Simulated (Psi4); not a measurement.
# CH3BeF (BeMeF): B2PLYP/aug-cc-pVDZ (density fitting for correlation)

Aim: the vertical ionisation energy of CH3BeF (BeMeF) at B2PLYP/aug-cc-pVDZ (density fitting for correlation), from 2 runs. 

The results are computed with Psi4 1.11.

2 further runs of the same task are left out: 2 set aside as unsound or not needed.

## (1) Starting point

The species is CH3BeF (6 atoms), meant as a singlet with charge 0. As SMILES, `[CH3][Be][F]`. Geometry: a GFN2-xTB relaxation, a rough one for these elements and not checked as a minimum.

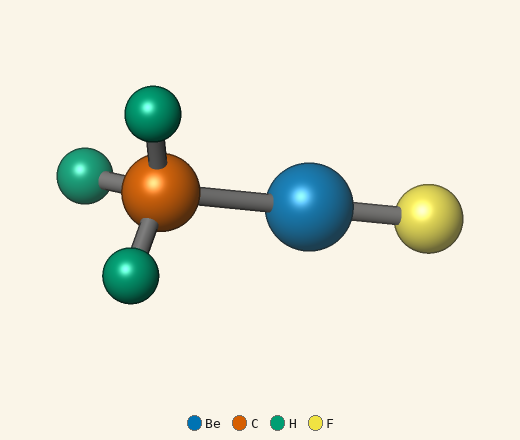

The structure, seen from a chosen angle (beryllium blue, carbon orange, hydrogen teal, fluorine yellow).

## (2) A single-point energy at B2PLYP/aug-cc-pVDZ (density fitting for correlation)

Input file ch3bef.xyz:

```xyz
6
CH3BeF
Be    -0.009510     0.008170    -1.137940
C      0.001990     0.000990     0.582560
H     -0.430090     0.890600     1.034950
H      0.998760    -0.072200     1.014320
H     -0.550320    -0.828800     1.020830
F     -0.010840     0.001240    -2.514720
```

Input file calc.py:

```python
import psi4

psi4.set_memory('1600 MB')
psi4.set_num_threads(1)
psi4.set_output_file('run.log', False)

with open('ch3bef.xyz') as f:
    atoms = ''.join(f.readlines()[2:])
m = psi4.geometry('0 1\n' + atoms + 'symmetry c1\nno_reorient\nno_com')

psi4.set_options({
    'basis': 'aug-cc-pVDZ',
    'puream': True,
    'e_convergence': 1e-09,
    'd_convergence': 1e-08,
    'scf_type': 'pk',
    'dft_radial_points': 99,
    'dft_spherical_points': 590,
    'num_frozen_docc': 2,
})

e_tot = psi4.energy("B2PLYP")
print(f'total energy {e_tot:.8f} hartree = {e_tot * 27.211386:.5f} eV')
```

Started as:

```bash
$ python calc.py
```

run.log (excerpt; [...] marks lines left out):

```text
[...]
  Running in c1 symmetry.
[...]
  Nuclear repulsion =   46.673030578123935
[...]
  Multiplicity = 1
[...]
  Nalpha       = 11
  Nbeta        = 11
[...]
    Number of basis functions: 96
[...]
   @RKS iter   1:  -154.05210745259137   -7.51804e-01   8.26698e-03 ADIIS/DIIS
[...]
   @RKS iter  10:  -154.34147595085665   -2.89901e-12   2.76742e-09 DIIS
[...]
    Orbital Energies [Eh]
    ---------------------
    Doubly Occupied:
       1A    -25.347399     2A    -10.593489     3A     -4.308584
       4A     -1.325696     5A     -0.783209     6A     -0.557652
       7A     -0.506398     8A     -0.506394     9A     -0.450691
      10A     -0.450459    11A     -0.376162
[...]
  @RKS Final Energy:  -154.34147595085665
   => Energetics <=
    Nuclear Repulsion Energy =             46.6730305781239352
    One-Electron Energy =                -304.7490477822523758
    Two-Electron Energy =                 113.2829604581745144
    DFT Exchange-Correlation Energy =      -9.5484192049027303
    Empirical Dispersion Energy =           0.0000000000000000
    VV10 Nonlocal Energy =                  0.0000000000000000
    Total Energy =                       -154.3414759508566760
[...]
 Multipole Moments:
 ------------------------------------------------------------------------------------
     Multipole            Electronic (a.u.)      Nuclear  (a.u.)        Total (a.u.)
 ------------------------------------------------------------------------------------
 L = 1.  Multiply by 2.5417464519 to convert [e a0] to [Debye]
 Dipole X            :          0.1956015           -0.1990071           -0.0034056
 Dipole Y            :         -0.0662658            0.0744174            0.0081517
 Dipole Z            :         39.4598874          -38.9638472            0.4960402
 Magnitude           :                                                    0.4961188
[...]
```

On the terminal:

```text
total energy -154.47353301 hartree = -4203.43893 eV
```

It took 19 s on 1 thread of Intel Xeon Platinum 8259CL at 2.50GHz (Skylake/Cascade Lake), shared host; peak memory 0.85 GiB.

## (3) The doublet cation, same level

Input file input.in:

```
memory 1600 MB

molecule system {
  1 2
  Be
  C 1 1.720553
  H 2 1.087546 1 114.19801
  H 2 1.088726 3 104.70058 1 125.07344
  H 2 1.088889 3 104.73873 4 109.87998
  F 1 1.376798 5 154.9494 2 178.66343
  units angstrom
  symmetry c1
}

set {
  basis aug-cc-pVDZ
  reference uks
  puream true
  e_convergence 1e-09
  d_convergence 1e-08
  scf_type pk
  dft_radial_points 99
  dft_spherical_points 590
  num_frozen_docc 2
  maxiter 200
}

energy('b2plyp')
print_variables()
```

Started as:

```bash
$ psi4 -i input.in -o input.out -n 1
```

input.out (excerpt; [...] marks lines left out):

```text
[...]
  Running in c1 symmetry.
[...]
  Nuclear repulsion =   46.673032755594178
[...]
  Multiplicity = 2
[...]
  Nalpha       = 11
  Nbeta        = 10
[...]
    Number of basis functions: 96
[...]
   @UKS iter   1:  -153.78863705209341   -4.88333e-01   5.89377e-03 DIIS/ADIIS
[...]
   @UKS iter  13:  -153.92134784071024   -2.62048e-11   3.80271e-09 DIIS
[...]
   @S^2 Observed:                7.527795174E-01
[...]
    Orbital Energies [Eh]
    ---------------------
    Alpha Occupied:
       1A    -25.565923     2A    -10.964272     3A     -4.663314
       4A     -1.539170     5A     -1.147651     6A     -0.785775
       7A     -0.785625     8A     -0.784892     9A     -0.770563
      10A     -0.714004    11A     -0.714000
    Alpha Virtual:
      12A     -0.190522    13A     -0.187036    14A     -0.186886
      15A     -0.121233    16A     -0.108057    17A     -0.108010
      18A     -0.068770    19A     -0.065353    20A     -0.065110
      21A     -0.060944    22A     -0.048320    23A     -0.048301
      24A     -0.046140    25A     -0.001952    26A     -0.001947
[...]
  @UKS Final Energy:  -153.92134784071024
   => Energetics <=
    Nuclear Repulsion Energy =             46.6730327555941784
    One-Electron Energy =                -298.4583911180462792
    Two-Electron Energy =                 107.2591905610396168
    DFT Exchange-Correlation Energy =      -9.3951800392977720
    Empirical Dispersion Energy =           0.0000000000000000
    VV10 Nonlocal Energy =                  0.0000000000000000
    Total Energy =                       -153.9213478407102400
[...]
 Multipole Moments:
 ------------------------------------------------------------------------------------
     Multipole            Electronic (a.u.)      Nuclear  (a.u.)        Total (a.u.)
 ------------------------------------------------------------------------------------
 L = 1.  Multiply by 2.5417464519 to convert [e a0] to [Debye]
 Dipole X            :          0.0006188            0.0022802            0.0028989
 Dipole Y            :         -0.0120890           -0.0120973           -0.0241863
 Dipole Z            :         -4.4376100            7.3556875            2.9180775
 Magnitude           :                                                    2.9181791
[...]
```

Run time: 34 s. Hardware: 1 thread of Intel Xeon Platinum 8259CL at 2.50GHz (Skylake/Cascade Lake), shared host; peak memory 0.87 GiB.

## (4) Summary of results

Level: B2PLYP/aug-cc-pVDZ (density fitting for correlation), 2 core orbitals frozen.

| quantity | value |
| --- | --- |
| singlet CH3BeF: total energy | -154.47353 Eh |
| singlet CH3BeF: HOMO energy (SCF part's orbitals) | -10.24 eV |
| singlet CH3BeF: LUMO energy (SCF part's orbitals) | 0.02 eV |
| singlet CH3BeF: HOMO–LUMO gap (SCF part's orbitals) | 10.26 eV |
| doublet cation: total energy | -154.04173 Eh |
| doublet cation: HOMO energy (SCF part's orbitals) (highest over α and β) | -19.43 eV |
| doublet cation: LUMO energy (SCF part's orbitals) (lowest over α and β) | -12.70 eV |
| doublet cation: ⟨S²⟩ | 0.753 |
| vertical ionisation energy (to the doublet cation) | 11.750 eV |

What this shows: Removing an electron at fixed nuclei costs 11.75 eV (1134 kJ/mol). −ε(HOMO) before ionisation, 10.24 eV, is 1.51 eV below this ionisation energy.
